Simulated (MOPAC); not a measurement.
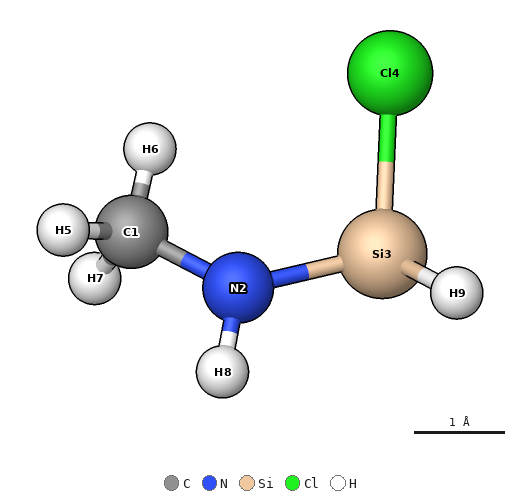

Fig. 1: The input geometry (ball-and-stick view, seen at a tilt; atoms are numbered from 1 in the order of the input).

Grid calculation of CH5ClNSi

- system: CH5ClNSi, multiplicity 2
- method: PM3, unrestricted (MOPAC 23.2.5)

The geometry comes from this level: GFN2-xTB.

Input file (mol.mop):
```
PM3 UHF POINT2=3 STEP1=0.1 POINT1=3 GNORM=1 STEP2=40 AUX(PRECISION=6) THREADS=1


C     0.000000  0    0.000000  0    0.000000  0   0   0   0
N     1.443144  1    0.000000  0    0.000000  0   1   0   0
Si    1.726525  1  125.671450  1    0.000000  0   2   1   0
Cl    2.035508  1  106.603810  1   40.020000 -1   3   2   1
H     1.092265  1  109.704340  1 -148.439750  1   1   2   3
H     0.987000 -1  108.632670  1 -119.083890  1   1   5   2
H     1.095421  1  108.529270  1  117.641520  1   1   6   5
H     1.009047  1  111.687440  1  177.823600  1   2   1   6
H     1.457621  1  104.945900  1  -51.625550  1   3   2   8
```

Run as:
```bash
mopac mol.mop
```

Log:
```
MOPAC v23.2.5
PM3 CALCULATION RESULTS

 *  PM3        - The PM3 Hamiltonian to be used
 *  UHF        - UNRESTRICTED HARTREE-FOCK CALCULATION
 *  STEP1      - FIRST STEP-SIZE IN GRID =   0.10
 *  STEP2      - SECOND STEP-SIZE IN GRID =  40.00
 *  POINT1     - NUMBER OF ROWS IN GRID =  3
 *  POINT2     - NUMBER OF COLUMNS IN GRID =  3
 *  THREADS=1  - MULTI-THREADING NOT USED
 *  GNORM      - EXIT WHEN GRADIENT NORM DROPS BELOW 1.000
 *  AUX        - OUTPUT AUXILIARY INFORMATION
PM3 UHF POINT2=3 STEP1=0.1 POINT1=3 GNORM=1 STEP2=40 AUX(PRECISION=6) THREADS=1

  ATOM    CHEMICAL      BOND LENGTH      BOND ANGLE     TWIST ANGLE
 NUMBER    SYMBOL       (ANGSTROMS)      (DEGREES)       (DEGREES)
   (I)                     NA:I           NB:NA:I       NC:NB:NA:I       NA    NB    NC
     1       C          0.00000000       0.0000000       0.0000000        0     0     0
     2       N          1.44314400  *    0.0000000       0.0000000        1     0     0
     3      Si          1.72652500  *  125.6714500  *    0.0000000        2     1     0
     4      Cl          2.03550800  *  106.6038100  *   40.0200000  +     3     2     1
     5       H          1.09226500  *  109.7043400  * -148.4397500  *     1     2     3
     6       H          0.98700000  +  108.6326700  * -119.0838900  *     1     5     2
     7       H          1.09542100  *  108.5292700  *  117.6415200  *     1     6     5
     8       H          1.00904700  *  111.6874400  *  177.8236000  *     2     1     6
     9       H          1.45762100  *  104.9459000  *  -51.6255500  *     3     2     8

          CARTESIAN COORDINATES

    NO.       ATOM           X           Y           Z

     1         C          0.0000      0.0000      0.0000
     2         N          1.4431      0.0000      0.0000
     3        Si          2.4499      1.4026      0.0000
     4        Cl          1.5756      2.7462      1.2544
     5         H         -0.3683     -0.8762      0.5382
     6         H         -0.3217      0.8114      0.4608
     7         H         -0.4191     -0.0149     -1.0120
     8         H          1.8160     -0.8323     -0.4318
     9         H          3.7230      0.9515      0.5483

           Empirical Formula: C H5 N Si Cl  =     9 atoms

      MOLECULAR POINT GROUP   :   C1

          UHF CALCULATION, NO. OF ALPHA ELECTRONS =   13
                           NO. OF BETA  ELECTRONS =   12

          DIAGONAL MATRIX USED AS START HESSIAN

 CYCLE:     1 TIME:   0.008 TIME LEFT:  2.00D  GRAD.:    35.376 HEAT: -28.26306
 CYCLE:     2 TIME:   0.000 TIME LEFT:  2.00D  GRAD.:    14.728 HEAT: -29.29582
 CYCLE:     3 TIME:   0.004 TIME LEFT:  2.00D  GRAD.:    10.637 HEAT: -29.74033
 CYCLE:     4 TIME:   0.004 TIME LEFT:  2.00D  GRAD.:     8.921 HEAT: -29.98176
 CYCLE:     5 TIME:   0.004 TIME LEFT:  2.00D  GRAD.:     5.279 HEAT: -30.07848
 CYCLE:     6 TIME:   0.000 TIME LEFT:  2.00D  GRAD.:     3.295 HEAT: -30.12460
 CYCLE:     7 TIME:   0.004 TIME LEFT:  2.00D  GRAD.:     2.920 HEAT: -30.14413
 CYCLE:     8 TIME:   0.004 TIME LEFT:  2.00D  GRAD.:     1.399 HEAT: -30.15357
 CYCLE:     9 TIME:   0.000 TIME LEFT:  2.00D  GRAD.:     0.453 HEAT: -30.15571

     GRADIENT =  0.45338 IS LESS THAN CUTOFF =  1.00000

 :        40.02000         0.98700           -30.155726         1    8
 RESTART FILE WRITTEN,      TIME LEFT:  2.00D  GRAD.:    55.488 HEAT:  59.76072
 RESTART FILE WRITTEN,      TIME LEFT:  2.00D  GRAD.:    32.637 HEAT:  54.49849
 RESTART FILE WRITTEN,      TIME LEFT:  2.00D  GRAD.:    26.396 HEAT:  50.17230
 RESTART FILE WRITTEN,      TIME LEFT:  2.00D  GRAD.:    22.900 HEAT:  46.67607
 RESTART FILE WRITTEN,      TIME LEFT:  2.00D  GRAD.:    16.652 HEAT:  44.83519
 RESTART FILE WRITTEN,      TIME LEFT:  2.00D  GRAD.:    16.187 HEAT:  43.76902
 RESTART FILE WRITTEN,      TIME LEFT:  2.00D  GRAD.:    17.743 HEAT:  42.87596
 RESTART FILE WRITTEN,      TIME LEFT:  2.00D  GRAD.:    14.318 HEAT:  42.00915
 RESTART FILE WRITTEN,      TIME LEFT:  2.00D  GRAD.:    17.814 HEAT:  40.79916
 RESTART FILE WRITTEN,      TIME LEFT:  2.00D  GRAD.:    23.091 HEAT:  39.80198
 RESTART FILE WRITTEN,      TIME LEFT:  2.00D  GRAD.:    21.706 HEAT:  38.22669
 RESTART FILE WRITTEN,      TIME LEFT:  2.00D  GRAD.:    15.451 HEAT:  37.11374
 RESTART FILE WRITTEN,      TIME LEFT:  2.00D  GRAD.:     8.709 HEAT:  36.74315
 RESTART FILE WRITTEN,      TIME LEFT:  2.00D  GRAD.:    11.889 HEAT:  36.31246
 RESTART FILE WRITTEN,      TIME LEFT:  2.00D  GRAD.:    11.616 HEAT:  36.06259
 RESTART FILE WRITTEN,      TIME LEFT:  2.00D  GRAD.:     5.079 HEAT:  35.83960
 RESTART FILE WRITTEN,      TIME LEFT:  2.00D  GRAD.:     3.258 HEAT:  35.77264
 RESTART FILE WRITTEN,      TIME LEFT:  2.00D  GRAD.:     2.381 HEAT:  35.74042
 RESTART FILE WRITTEN,      TIME LEFT:  2.00D  GRAD.:     3.020 HEAT:  35.68333
 RESTART FILE WRITTEN,      TIME LEFT:  2.00D  GRAD.:     2.714 HEAT:  35.64334
 RESTART FILE WRITTEN,      TIME LEFT:  2.00D  GRAD.:     1.350 HEAT:  35.62200
 RESTART FILE WRITTEN,      TIME LEFT:  2.00D  GRAD.:     0.890 HEAT:  35.61842

     GRADIENT =  0.88986 IS LESS THAN CUTOFF =  1.00000

 :        40.02000        40.98700            35.618419         2    7

     GRADIENT =  0.87917 IS LESS THAN CUTOFF =  1.00000

 :        40.02000        80.98700            35.618419         3    6

     GRADIENT =  0.95297 IS LESS THAN CUTOFF =  1.00000

 :        40.12000        80.98700            35.620475         4    5

     GRADIENT =  0.94311 IS LESS THAN CUTOFF =  1.00000

 :        40.12000        40.98700            35.620473         5    4
 RESTART FILE WRITTEN,      TIME LEFT:  2.00D  GRAD.:   287.409 HEAT:  48.40564
 RESTART FILE WRITTEN,      TIME LEFT:  2.00D  GRAD.:    62.072 HEAT: -16.73904
 RESTART FILE WRITTEN,      TIME LEFT:  2.00D  GRAD.:    36.419 HEAT: -25.95166
 RESTART FILE WRITTEN,      TIME LEFT:  2.00D  GRAD.:    34.770 HEAT: -27.91081
 RESTART FILE WRITTEN,      TIME LEFT:  2.00D  GRAD.:     9.686 HEAT: -28.89326
 RESTART FILE WRITTEN,      TIME LEFT:  2.00D  GRAD.:     5.117 HEAT: -29.11990
 RESTART FILE WRITTEN,      TIME LEFT:  2.00D  GRAD.:     3.137 HEAT: -29.22668
 RESTART FILE WRITTEN,      TIME LEFT:  2.00D  GRAD.:     5.576 HEAT: -29.28229
 RESTART FILE WRITTEN,      TIME LEFT:  2.00D  GRAD.:     5.341 HEAT: -29.32540
 RESTART FILE WRITTEN,      TIME LEFT:  2.00D  GRAD.:     7.663 HEAT: -29.55672
 RESTART FILE WRITTEN,      TIME LEFT:  2.00D  GRAD.:     5.326 HEAT: -29.66966
 RESTART FILE WRITTEN,      TIME LEFT:  2.00D  GRAD.:     7.942 HEAT: -29.76235
 RESTART FILE WRITTEN,      TIME LEFT:  2.00D  GRAD.:     6.580 HEAT: -29.82991
 RESTART FILE WRITTEN,      TIME LEFT:  2.00D  GRAD.:     3.215 HEAT: -29.91695
 RESTART FILE WRITTEN,      TIME LEFT:  2.00D  GRAD.:     2.294 HEAT: -30.03091
 RESTART FILE WRITTEN,      TIME LEFT:  2.00D  GRAD.:     1.484 HEAT: -30.09738
 RESTART FILE WRITTEN,      TIME LEFT:  2.00D  GRAD.:     1.698 HEAT: -30.14576
 RESTART FILE WRITTEN,      TIME LEFT:  2.00D  GRAD.:     0.956 HEAT: -30.15286

     GRADIENT =  0.95597 IS LESS THAN CUTOFF =  1.00000

 :        40.12000         0.98700           -30.152713         6    3

     GRADIENT =  0.87139 IS LESS THAN CUTOFF =  1.00000

 :        40.22000         0.98700           -30.155308         7    2
 RESTART FILE WRITTEN,      TIME LEFT:  2.00D  GRAD.:    56.083 HEAT:  60.05128
 RESTART FILE WRITTEN,      TIME LEFT:  2.00D  GRAD.:    36.835 HEAT:  51.74042
 RESTART FILE WRITTEN,      TIME LEFT:  2.00D  GRAD.:    14.548 HEAT:  46.38346
 RESTART FILE WRITTEN,      TIME LEFT:  2.00D  GRAD.:    11.700 HEAT:  43.35912
 RESTART FILE WRITTEN,      TIME LEFT:  2.00D  GRAD.:     7.851 HEAT:  42.51148
 RESTART FILE WRITTEN,      TIME LEFT:  2.00D  GRAD.:     2.254 HEAT:  42.43355
 RESTART FILE WRITTEN,      TIME LEFT:  2.00D  GRAD.:     2.145 HEAT:  42.41182
 RESTART FILE WRITTEN,      TIME LEFT:  2.00D  GRAD.:     2.692 HEAT:  42.39160
 RESTART FILE WRITTEN,      TIME LEFT:  2.00D  GRAD.:     8.107 HEAT:  42.30296
 RESTART FILE WRITTEN,      TIME LEFT:  2.00D  GRAD.:    13.242 HEAT:  42.24749
 RESTART FILE WRITTEN,      TIME LEFT:  2.00D  GRAD.:    10.823 HEAT:  41.95554
 RESTART FILE WRITTEN,      TIME LEFT:  2.00D  GRAD.:     5.080 HEAT:  41.88832
 RESTART FILE WRITTEN,      TIME LEFT:  2.00D  GRAD.:     4.831 HEAT:  41.79945
 RESTART FILE WRITTEN,      TIME LEFT:  2.00D  GRAD.:     2.219 HEAT:  41.76219
 RESTART FILE WRITTEN,      TIME LEFT:  2.00D  GRAD.:     1.557 HEAT:  41.74636
 RESTART FILE WRITTEN,      TIME LEFT:  2.00D  GRAD.:     0.982 HEAT:  41.72959

     GRADIENT =  0.98213 IS LESS THAN CUTOFF =  1.00000

 :        40.22000        40.98700            41.729747         8    1

     GRADIENT =  0.98412 IS LESS THAN CUTOFF =  1.00000

 :        40.22000        80.98700            41.729746         9    0

       FIRST VARIABLE   SECOND VARIABLE FUNCTION
 :        40.02000         0.98700      -30.155726
 PM3 UHF POINT2=3 STEP1=0.1 POINT1=3 GNORM=1 STEP2=40 AUX(PRECISION=6) THREADS=1

  C     0.00000000 +0    0.0000000 +0    0.0000000 +0     0     0     0
  N     1.46419121 +1    0.0000000 +0    0.0000000 +0     1     0     0
 Si     1.74752062 +1  120.0383906 +1    0.0000000 +0     2     1     0
 Cl     2.05468124 +1  108.3818293 +1   40.0200000 -1     3     2     1
  H     1.10486117 +1  108.9479941 +1 -149.8684679 +1     1     2     3
  H     0.98700000 -1  109.8994878 +1 -119.5131059 +1     1     5     2
  H     1.10552906 +1  110.0583960 +1  117.1997439 +1     1     6     5
  H     0.99703983 +1  112.2978231 +1 -179.9416093 +1     2     1     6
  H     1.49412901 +1  111.4040316 +1  -49.6865760 +1     3     2     8

       FIRST VARIABLE   SECOND VARIABLE FUNCTION
 :        40.02000        40.98700       35.618419
 PM3 UHF POINT2=3 STEP1=0.1 POINT1=3 GNORM=1 STEP2=40 AUX(PRECISION=6) THREADS=1

  C     0.00000000 +0    0.0000000 +0    0.0000000 +0     0     0     0
  N     1.33721998 +1    0.0000000 +0    0.0000000 +0     1     0     0
 Si     1.78266229 +1  123.2941759 +1    0.0000000 +0     2     1     0
 Cl     2.06966200 +1  105.1579760 +1   40.0200000 -1     3     2     1
  H     1.08669807 +1  123.1444867 +1  151.5249994 +1     1     2     3
  H    40.98700000 -1  119.7066994 +1  -89.5844358 +1     1     5     2
  H     1.08929839 +1   78.8206656 +1  115.9031468 +1     1     6     5
  H     0.99636740 +1  113.7144541 +1  114.2891467 +1     2     1     6
  H     1.50205637 +1  107.9346858 +1  -56.0251064 +1     3     2     8

       FIRST VARIABLE   SECOND VARIABLE FUNCTION
 :        40.02000        80.98700       35.618419
 PM3 UHF POINT2=3 STEP1=0.1 POINT1=3 GNORM=1 STEP2=40 AUX(PRECISION=6) THREADS=1

  C     0.00000000 +0    0.0000000 +0    0.0000000 +0     0     0     0
  N     1.33721998 +1    0.0000000 +0    0.0000000 +0     1     0     0
 Si     1.78266229 +1  123.2941759 +1    0.0000000 +0     2     1     0
 Cl     2.06966200 +1  105.1579760 +1   40.0200000 -1     3     2     1
  H     1.08669807 +1  123.1444867 +1  151.5249994 +1     1     2     3
  H    80.98700000 -1  119.7066994 +1  -89.5844358 +1     1     5     2
  H     1.08929839 +1   78.8206656 +1  115.9031468 +1     1     6     5
  H     0.99636740 +1  113.7144541 +1  114.2891467 +1     2     1     6
  H     1.50205637 +1  107.9346858 +1  -56.0251064 +1     3     2     8

       FIRST VARIABLE   SECOND VARIABLE FUNCTION
 :        40.12000         0.98700      -30.152713
 PM3 UHF POINT2=3 STEP1=0.1 POINT1=3 GNORM=1 STEP2=40 AUX(PRECISION=6) THREADS=1

  C     0.00000000 +0    0.0000000 +0    0.0000000 +0     0     0     0
  N     1.46423812 +1    0.0000000 +0    0.0000000 +0     1     0     0
 Si     1.75022977 +1  119.5352254 +1    0.0000000 +0     2     1     0
 Cl     2.05355609 +1  108.6034683 +1   40.1200000 -1     3     2     1
  H     1.10496259 +1  108.8647404 +1 -152.4775892 +1     1     2     3
  H     0.98700000 -1  110.1538300 +1 -119.6774235 +1     1     5     2
  H     1.10602862 +1  109.8576486 +1  117.1110973 +1     1     6     5
  H     0.99724646 +1  112.1681001 +1 -179.7112640 +1     2     1     6
  H     1.49542194 +1  111.1425723 +1  -52.2402817 +1     3     2     8

       FIRST VARIABLE   SECOND VARIABLE FUNCTION
 :        40.12000        40.98700       35.620473
 PM3 UHF POINT2=3 STEP1=0.1 POINT1=3 GNORM=1 STEP2=40 AUX(PRECISION=6) THREADS=1

  C     0.00000000 +0    0.0000000 +0    0.0000000 +0     0     0     0
  N     1.33721998 +1    0.0000000 +0    0.0000000 +0     1     0     0
 Si     1.78266229 +1  123.2941759 +1    0.0000000 +0     2     1     0
 Cl     2.06966200 +1  105.1579760 +1   40.1200000 -1     3     2     1
  H     1.08669807 +1  123.1444867 +1  151.5249994 +1     1     2     3
  H    40.98700000 -1  119.7066994 +1  -89.5844358 +1     1     5     2
  H     1.08929839 +1   78.8206656 +1  115.9031468 +1     1     6     5
  H     0.99636740 +1  113.7144541 +1  114.2891467 +1     2     1     6
  H     1.50205637 +1  107.9346858 +1  -56.0251064 +1     3     2     8

       FIRST VARIABLE   SECOND VARIABLE FUNCTION
 :        40.12000        80.98700       35.620475
 PM3 UHF POINT2=3 STEP1=0.1 POINT1=3 GNORM=1 STEP2=40 AUX(PRECISION=6) THREADS=1

  C     0.00000000 +0    0.0000000 +0    0.0000000 +0     0     0     0
  N     1.33721998 +1    0.0000000 +0    0.0000000 +0     1     0     0
 Si     1.78266229 +1  123.2941759 +1    0.0000000 +0     2     1     0
 Cl     2.06966200 +1  105.1579760 +1   40.1200000 -1     3     2     1
  H     1.08669807 +1  123.1444867 +1  151.5249994 +1     1     2     3
  H    80.98700000 -1  119.7066994 +1  -89.5844358 +1     1     5     2
  H     1.08929839 +1   78.8206656 +1  115.9031468 +1     1     6     5
  H     0.99636740 +1  113.7144541 +1  114.2891467 +1     2     1     6
  H     1.50205637 +1  107.9346858 +1  -56.0251064 +1     3     2     8

       FIRST VARIABLE   SECOND VARIABLE FUNCTION
 :        40.22000         0.98700      -30.155308
 PM3 UHF POINT2=3 STEP1=0.1 POINT1=3 GNORM=1 STEP2=40 AUX(PRECISION=6) THREADS=1

  C     0.00000000 +0    0.0000000 +0    0.0000000 +0     0     0     0
  N     1.46423812 +1    0.0000000 +0    0.0000000 +0     1     0     0
 Si     1.75022977 +1  119.5352254 +1    0.0000000 +0     2     1     0
 Cl     2.05355609 +1  108.6034683 +1   40.2200000 -1     3     2     1
  H     1.10496259 +1  108.8647404 +1 -152.4775892 +1     1     2     3
  H     0.98700000 -1  110.1538300 +1 -119.6774235 +1     1     5     2
  H     1.10602862 +1  109.8576486 +1  117.1110973 +1     1     6     5
  H     0.99724646 +1  112.1681001 +1 -179.7112640 +1     2     1     6
  H     1.49542194 +1  111.1425723 +1  -52.2402817 +1     3     2     8

       FIRST VARIABLE   SECOND VARIABLE FUNCTION
 :        40.22000        40.98700       41.729747
 PM3 UHF POINT2=3 STEP1=0.1 POINT1=3 GNORM=1 STEP2=40 AUX(PRECISION=6) THREADS=1

  C     0.00000000 +0    0.0000000 +0    0.0000000 +0     0     0     0
  N     1.38015435 +1    0.0000000 +0    0.0000000 +0     1     0     0
 Si     1.75377326 +1  118.8950493 +1    0.0000000 +0     2     1     0
 Cl     2.04478027 +1  112.6758563 +1   40.2200000 -1     3     2     1
  H     1.08423859 +1  121.8154571 +1 -161.2037992 +1     1     2     3
  H    40.98700000 -1  105.5046451 +1 -102.6598204 +1     1     5     2
  H     1.08546899 +1   69.6621338 +1  115.5619780 +1     1     6     5
  H     0.99492067 +1  114.0825968 +1  107.7157790 +1     2     1     6
  H     1.49129287 +1  113.3555472 +1   10.6722322 +1     3     2     8

       FIRST VARIABLE   SECOND VARIABLE FUNCTION
 :        40.22000        80.98700       41.729746
 PM3 UHF POINT2=3 STEP1=0.1 POINT1=3 GNORM=1 STEP2=40 AUX(PRECISION=6) THREADS=1

  C     0.00000000 +0    0.0000000 +0    0.0000000 +0     0     0     0
  N     1.38015435 +1    0.0000000 +0    0.0000000 +0     1     0     0
 Si     1.75377326 +1  118.8950493 +1    0.0000000 +0     2     1     0
 Cl     2.04478027 +1  112.6758563 +1   40.2200000 -1     3     2     1
  H     1.08423859 +1  121.8154571 +1 -161.2037992 +1     1     2     3
  H    80.98700000 -1  105.5046451 +1 -102.6598204 +1     1     5     2
  H     1.08546899 +1   69.6621338 +1  115.5619780 +1     1     6     5
  H     0.99492067 +1  114.0825968 +1  107.7157790 +1     2     1     6
  H     1.49129287 +1  113.3555472 +1   10.6722322 +1     3     2     8

          HORIZONTAL: VARYING SECOND PARAMETER,
          VERTICAL:   VARYING FIRST PARAMETER

          WHOLE OF GRID, SUITABLE FOR PLOTTING

           0.987  40.987  80.987
  40.020 -30.156  35.618  35.618
  40.120 -30.153  35.620  35.620
  40.220 -30.155  41.730  41.730

 *                    *
 * JOB ENDED NORMALLY *
 *                    *

 TOTAL JOB TIME:             0.25 SECONDS

 == MOPAC DONE ==
```

Results in brief:

| quantity | value |
| --- | --- |
| outcome | converged |
| basis functions | 21 |
| hardware | 1 thread of AMD EPYC (Zen 3), 128 GiB of memory available, shared host |
| peak memory | 0.069 GiB |

Notes:

MOPAC's energies along a path are heats of formation.
